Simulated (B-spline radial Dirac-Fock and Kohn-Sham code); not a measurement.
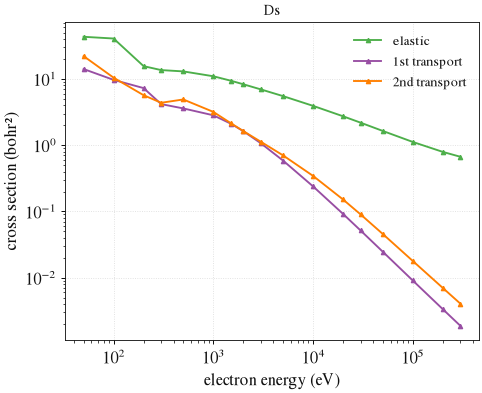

Fig. 1. Integrated elastic and transport cross sections for electrons against energy. The figure is for atomic Ds. The calculation used Dirac partial waves in the static Dirac–Fock field with Furness–McCarthy exchange, no polarisation or absorption (a B-spline radial atomic code).

Describe what the figure shows.

The elastic and first transport cross sections are 43.2 and 14.1 bohr² at 50.0 eV, 6.94 and 1.07 bohr² at 3.00 keV and 0.669 and 0.00189 bohr² at 300 keV. Their ratio goes from 3.1 through a lowest value of 2.1 at 200 eV and then grows to 350 as the scattering turns forward. The model is rough under about 200 eV.
